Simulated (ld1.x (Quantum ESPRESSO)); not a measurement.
**Pseudopotential generation for Ac (part 2 of 2)**

Continued. System: actinium (Ac, Z = 89), core [Rn], reference valence 6d1.5 7s1.5 7p0, valence charge 3. Method: TM potential, PBE, scalar-relativistic, made with ld1.x (Quantum ESPRESSO) 7.5.

**Output of the test run (extracts), continued**
```
     ---------------------- Testing the pseudopotential ----------------------

     Ac
     scalar relativistic calculation

     atomic number is 89.00   valence charge is  3.00
     dft =PBE   lsd =0 sic =0 latt =0  beta=0.20 tr2=1.0E-14
     mesh =1289 r(mesh) = 100.62127 xmin = -7.00 dx = 0.01250

     n l     nl             e AE (Ry)        e PS (Ry)    De AE-PS (Ry)
     3 2     6D   1( 1.00)       -0.34897       -0.35154        0.00258
     1 0     7S   1( 1.50)       -0.45845       -0.45913        0.00067
     2 1     7P   1( 0.00)       -0.22664       -0.22578       -0.00085

     eps = 1.0E-16  iter =  7

     Etot =  -51407.575664 Ry,  -25703.787832 Ha, -699435.698682 eV
     Etotps =    -9.304083 Ry,      -4.652042 Ha,    -126.588502 eV
     dEtot_ae =       0.123409 Ry
     dEtot_ps =       0.123844 Ry,   Delta E=      -0.000435 Ry

     Ekin =       1.356958 Ry,       0.678479 Ha,      18.462352 eV
     Encl =      -4.664841 Ry,      -2.332420 Ha,     -63.468393 eV
     Ehrt =       1.464951 Ry,       0.732475 Ha,      19.931672 eV
     Ecxc =      -8.035458 Ry,      -4.017729 Ha,    -109.327982 eV
     (Ecc =      -6.913713 Ry,      -3.456856 Ha,     -94.065851 eV)
     Epseu=       0.574307 Ry,       0.287154 Ha,       7.813848 eV

     ---------------------- End of pseudopotential test ----------------------

     ---------------------- Testing the pseudopotential ----------------------

     Ac
     scalar relativistic calculation

     atomic number is 89.00   valence charge is  3.00
     dft =PBE   lsd =0 sic =0 latt =0  beta=0.20 tr2=1.0E-14
     mesh =1289 r(mesh) = 100.62127 xmin = -7.00 dx = 0.01250

     n l     nl             e AE (Ry)        e PS (Ry)    De AE-PS (Ry)
     3 2     6D   1( 1.00)       -0.23470       -0.24085        0.00615  !
     1 0     7S   1( 1.00)       -0.34470       -0.34688        0.00218
     2 1     7P   1( 1.00)       -0.13029       -0.12948       -0.00081

     eps = 7.3E-15  iter = 12

     Etot =  -51407.553484 Ry,  -25703.776742 Ha, -699435.396902 eV
     Etotps =    -9.280363 Ry,      -4.640182 Ha,    -126.265771 eV
     dEtot_ae =       0.145589 Ry
     dEtot_ps =       0.147564 Ry,   Delta E=      -0.001975 Ry

     Ekin =       1.414942 Ry,       0.707471 Ha,      19.251268 eV
     Encl =      -4.927847 Ry,      -2.463924 Ha,     -67.046775 eV
     Ehrt =       1.788412 Ry,       0.894206 Ha,      24.332578 eV
     Ecxc =      -8.062120 Ry,      -4.031060 Ha,    -109.690736 eV
     (Ecc =      -6.913713 Ry,      -3.456856 Ha,     -94.065851 eV)
     Epseu=       0.506251 Ry,       0.253125 Ha,       6.887894 eV

     ---------------------- End of pseudopotential test ----------------------
```

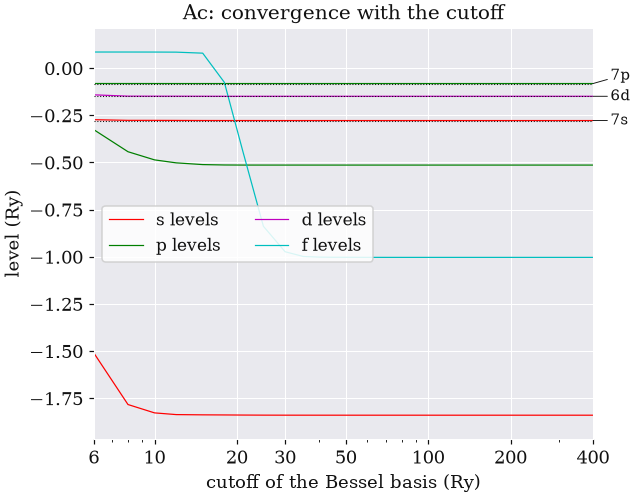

Figure 2. The pseudo-atom Hamiltonian at the reference potential is diagonalised in spherical Bessel functions (20 bohr box) up to the cutoff. Curves: the lowest levels of each channel that holds a bound state. Dotted lines: the all-electron valence levels.

- Ghost states: below the valence levels: s at -25.0 eV, f at -13.7 eV, p at -7.0 eV. A ghost is a state of the pseudo-atom that lies below a valence level of its channel, or is bound in a channel without one, and matches no all-electron valence level; bound levels above the valence ones can be real empty states. In Ry: s -1.84, f -1.00, p -0.51.
- All-electron valence levels: 7s: -0.28 Ry; 7p: -0.08 Ry; 6d: -0.15 Ry.
- Onset of the ghost: the lowest s curve lies clearly below the lowest valence level of its channel already at the lowest cutoff, 6 Ry, and ends at -1.84 Ry.

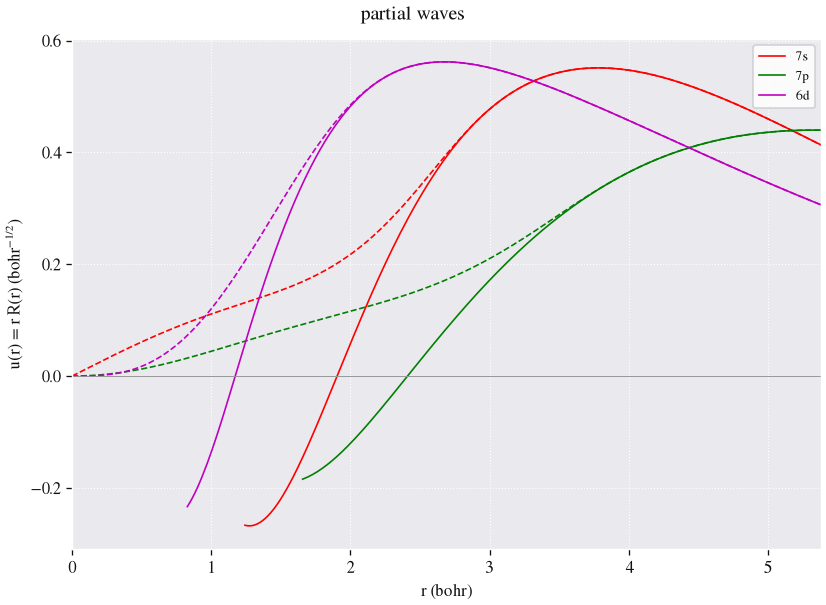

Figure 3. All-electron valence functions (solid) with their pseudo partners (dashed). The innermost oscillations of some all-electron curves aren't drawn. Reference configuration 6d1.5 7s1.5 7p0.

- Matching radii: 7s at 3.10 bohr; 7p at 4.14 bohr; 6d at 2.70 bohr. The curves merge smoothly, so the plot gives these only roughly.
- Nodes of the pseudo-waves: 7s has no node; 7p has no node; 6d has no node.
- Cutoffs needed: 8 Ry (loose) and 15 Ry (tight), as the cutoffs, on a coarse ladder, from which the occupation-weighted sum of valence levels, in a spherical-Bessel basis at the reference potential, stays within 10 and 1 mRy of its value at 400 Ry. The potential isn't sound: its ghost test gives ghost states below the valence levels: s at -25.0 eV, f at -13.7 eV, p at -7.0 eV.

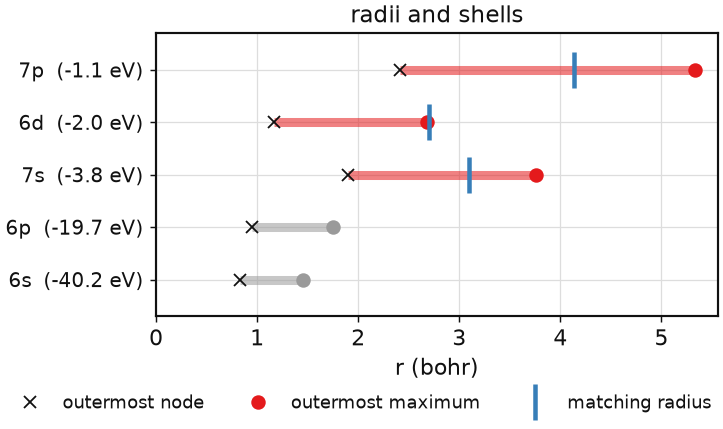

Figure 4. Outer shells of the all-electron reference atom: each bar runs from the outermost node (or the nucleus) to the outermost maximum of u(r); the tick is the radius chosen for the pseudo-wave. Shells without a tick have no pseudo-wave of their own. Levels, nodes and maxima are from ld1.x, scalar-relativistic.

- Radii against the shells: 7s: 3.10 bohr, between node and maximum; 6d: 2.70 bohr, outside the maximum; 7p: 4.14 bohr, between node and maximum.

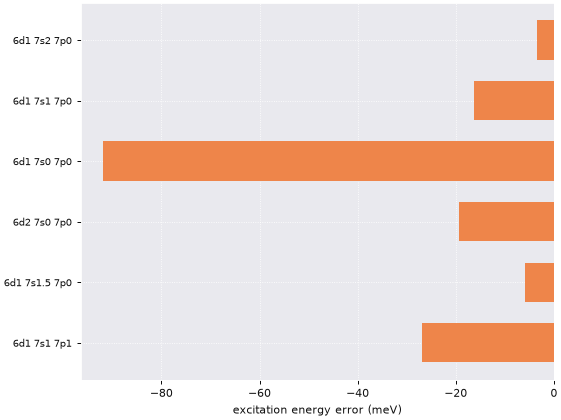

Figure 5. Errors, all-electron minus pseudo, of the energies of valence configurations relative to the unpolarised reference 6d1.5 7s1.5 7p0. Not all tests gave a result: 1 of 7 tests not solved.

- Worst configuration: 6d1 7s0 7p0 (charge +2): the error is -92 meV on an all-electron energy of +16.65 eV relative to the reference, or 0.55 %.
- Errors in meV: 6d1 7s2 7p0: -3.4; 6d1 7s1 7p0: -16; 6d1 7s0 7p0: -92; 6d2 7s0 7p0: -19; 6d1 7s1.5 7p0: -5.9; 6d1 7s1 7p1: -27.
- Configurations within 10 meV and within 50 meV: 2 and 5 of 6.

Outcome of the run: generated, with a ghost state.

Run time: the run behind this took 2.3 s on one thread (processor not recorded).
